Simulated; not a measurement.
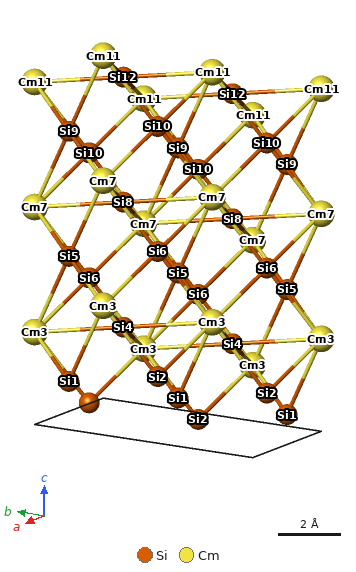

This is the input geometry for a relaxation of a slab of composition CmSi₃ (cut from the Pm-3m phase). The picture is a ball-and-stick view of the 1 × 2 repeat of the cell, outlined in the plane, without the vacuum, seen from a free direction.

The slab is the (1 0 0) face of CmSi3.

All numbers below come from DFT PBE+U, scalar-relativistic, plane waves, PAW.

Input
```yaml
crystal:
  lattice:
    - [4.1774266154, 0.0, 0.0]
    - [0.0, 4.1774266154, 0.0]
    - [0.0, 0.0, 25.4435665385]
  atoms:
    - { symbol: Si, position: [0.5, 0.0, 0.2947699957] }
    - { symbol: Si, position: [0.0, 0.5, 0.2947699957] }
    - { symbol: Cm, position: [0.0, 0.0, 0.3768619974], spin: 7.36 }
    - { symbol: Si, position: [0.5, 0.5, 0.3768619974] }
    - { symbol: Si, position: [0.5, 0.0, 0.4589539991] }
    - { symbol: Si, position: [0.0, 0.5, 0.4589539991] }
    - { symbol: Cm, position: [0.0, 0.0, 0.5410460009], spin: 7.36 }
    - { symbol: Si, position: [0.5, 0.5, 0.5410460009] }
    - { symbol: Si, position: [0.5, 0.0, 0.6231380026] }
    - { symbol: Si, position: [0.0, 0.5, 0.6231380026] }
    - { symbol: Cm, position: [0.0, 0.0, 0.7052300043], spin: 7.36 }
    - { symbol: Si, position: [0.5, 0.5, 0.7052300043] }
basis:
  ecutwfc: 420
kpoints:
  mp_grid: { grid: [7, 7, 1] }
hamiltonian:
  xc: pbe
  hubbard: { sites: [{ species: Cm, l: f, u_eff: 4.0 }] }
scf:
  occupations: { method: gaussian, width: 0.1 }
  lower_state_search: "off"
output:
  forces: true
  eigenvalues: true
  populations: true
  write_density: true
  write_potential: true
  elf: true
  volumetric_format: npy
magnetization:
  spin_polarized: true
relax:
  adjacent_minimum: "off"
  f_tol: 0.02
  max_steps: 60
efield:
  axis: 3
  dipole_correction: true
  ramp_width: 0.04
checkpoint:
  read: start.run
  write: ck
  compress: false
  write_wavefunctions: false
  write_every: 100000
```

Command:
```bash
dft run input.yaml --threads 4 --pin off --max-ram 10240MiB --backend cpu --events-out ev --progress --plain --runs-dir out
```

Where does the relaxation end?

Over 9 geometry steps the energy falls by 0.906 eV per cell of the calculation. Largest force component: 1 eV/Å at the start, 0.0058 eV/Å at the end. The largest move relative to the structure's centre is that of Si4, 0.92 Å along the normal (−c). Largest moves by element: Si 0.92 Å, Cm 0.49 Å. The cell doesn't change. Near-neighbour distances that change, for instance: Si4–Si5 2.954 → 3.787 Å, Si8–Si10 2.954 → 3.709 Å, Si5–Si8 2.954 → 2.552 Å, Si10–Si12 2.954 → 2.566 Å. Bond angles that change, for instance: Cm3–Si4–Cm3 180.0° → 143.4°, Cm7–Si8–Cm7 180.0° → 145.9°, Cm11–Si12–Cm11 180.0° → 157.5°. The run may lie on a higher electronic state than the lowest, so the end point isn't shown to be the ground-state structure.

Step by step:

```json
{"step": "0", "E − E(0), meV/atom": "0.00", "largest force component, eV/Å": "0.9993"}
{"step": "1", "E − E(0), meV/atom": "-14.85", "largest force component, eV/Å": "0.6705"}
{"step": "2", "E − E(0), meV/atom": "-35.42", "largest force component, eV/Å": "0.4683"}
{"step": "3", "E − E(0), meV/atom": "-49.31", "largest force component, eV/Å": "0.2470"}
{"step": "4", "E − E(0), meV/atom": "-61.25", "largest force component, eV/Å": "0.2314"}
{"step": "5", "E − E(0), meV/atom": "-68.58", "largest force component, eV/Å": "0.3882"}
{"step": "6", "E − E(0), meV/atom": "-72.52", "largest force component, eV/Å": "0.4941"}
{"step": "7", "E − E(0), meV/atom": "-75.25", "largest force component, eV/Å": "0.0914"}
{"step": "8", "E − E(0), meV/atom": "-75.51", "largest force component, eV/Å": "0.0223"}
{"step": "9", "E − E(0), meV/atom": "-75.53", "largest force component, eV/Å": "0.0058"}
```

Final geometry:

```xyz
12
Lattice="4.1774 0.0000 0.0000 0.0000 4.1774 0.0000 0.0000 0.0000 25.4436" Properties=species:S:1:pos:R:3 pbc="T T T"
Si    2.0887    0.0000    7.0825
Si    0.0000    2.0887    7.0825
Cm    0.0000    0.0000    9.6502
Si    2.0887    2.0887    8.6721
Si    2.0887    0.0000   11.8310
Si    0.0000    2.0887   11.8310
Cm    0.0000    0.0000   14.2032
Si    2.0887    2.0887   13.2969
Si    2.0887    0.0000   16.3614
Si    0.0000    2.0887   16.3614
Cm    0.0000    0.0000   18.4378
Si    2.0887    2.0887   17.8513
```

After the run, drawn alike:

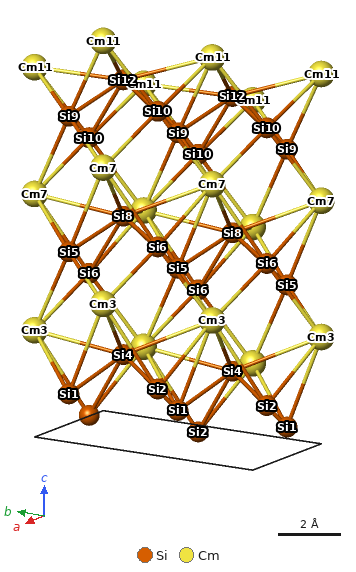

The PBE+U relaxation behind this (12 atoms in its input) took 2.1 min of wall time on 4 threads of Intel Xeon 6975P-C (Granite Rapids), with a peak memory of 1.4 GiB. The host was shared with other jobs. The program was a development build.
